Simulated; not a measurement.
```sh
dft run in.yaml --threads 2 --pin off --events-out ev --progress --plain --max-ram 4352MiB
```

```yaml
crystal:
  periodic: [false, false, false]
  atoms:
    - {symbol: C, position_ang: [-0.907671, 0.478451, -0.708601]}
    - {symbol: Si, position_ang: [0.590057, 0.103416, 0.131715]}
    - {symbol: O, position_ang: [0.613366, -1.345109, 1.041744]}
    - {symbol: H, position_ang: [-1.200205, 0.027435, -1.654826]}
    - {symbol: H, position_ang: [-1.574242, 1.259667, -0.350182]}
    - {symbol: H, position_ang: [0.958038, 1.189440, 1.118776]}
    - {symbol: H, position_ang: [1.835955, -0.124169, -0.699231]}
    - {symbol: H, position_ang: [-0.315299, -1.589132, 1.120607]}
basis:
  gaussian: {orbitals: "def2-TZVPPD.json"}
total_charge: -1
hamiltonian: {xc: {name: wB97M-V}}
```

What structure does this define?

The species is CH₅OSi⁻. Coordination: 1 C trigonal planar; 1 Si tetrahedral; 1 O bent.

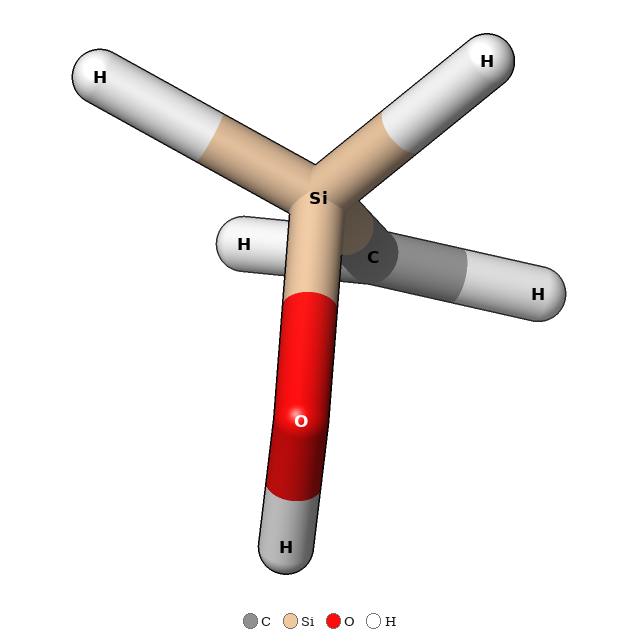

The wB97M-V/def2-TZVPPD run behind this (8 atoms in its input) took 4.5 s of wall time on 2 threads of Intel Xeon 6975P-C. The host was shared with other jobs. The program was a development build.
